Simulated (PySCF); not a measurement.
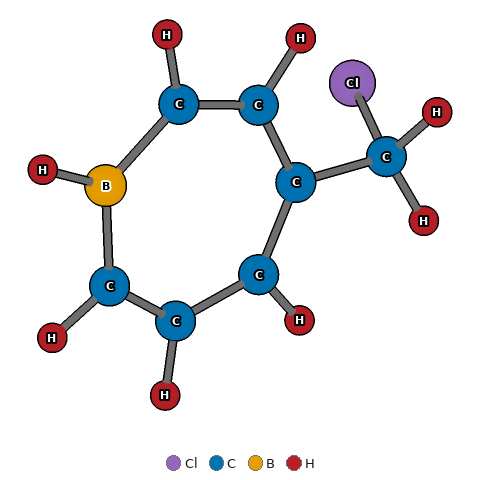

Geometry used (C₇H₈BCl, SMILES ClCC1=CC=CBC=C1).

Vertical TDDFT excitations, PBE0/def2-SVPD, PySCF, at a GFN2-xTB geometry (no frequency check), gas phase.

What does its absorption spectrum look like?

The lowest singlet lies at 4.52 eV (274 nm, f = 0.100); the brightest of the first 6 is S2 at 4.61 eV (269 nm), f = 0.122, mainly HOMO → LUMO (66 %). No singlet lies below 3.1 eV (beyond 400 nm), so at this level no vertical transition falls in the visible.


| state | E (eV) | λ (nm) | f | main character |
| --- | --- | --- | --- | --- |
| S1 | 4.52 | 274 | 0.100 | HOMO → LUMO+1 (53 %) |
| S2 | 4.61 | 269 | 0.122 | HOMO → LUMO (66 %) |
| S3 | 5.06 | 245 | 0.007 | HOMO−2 → LUMO (35 %) |
| S4 | 5.23 | 237 | 0.002 | HOMO−4 → LUMO (84 %) |
| S5 | 5.44 | 228 | 0.029 | HOMO−2 → LUMO (41 %) |
| S6 | 5.47 | 227 | 0.004 | HOMO−3 → LUMO+1 (31 %) |

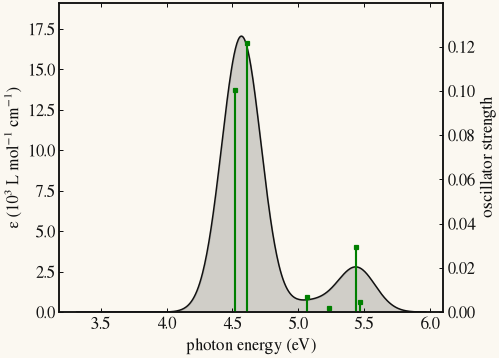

Only the first 6 singlet excitations are included; each is broadened by a Gaussian of 1/e half-width 0.20 eV. Sticks give oscillator strengths (right axis).

Note: the tight-binding geometry is rougher than a DFT one and adds to the error; one conformer of a flexible molecule; core orbitals are frozen in the response.

Run time: the TDDFT PBE0/def2-SVPD run behind this (17 atoms in its input) took 38 s on one thread of Arm Neoverse V2, with a peak memory of 1 GiB. The host was shared, so the time is rough.
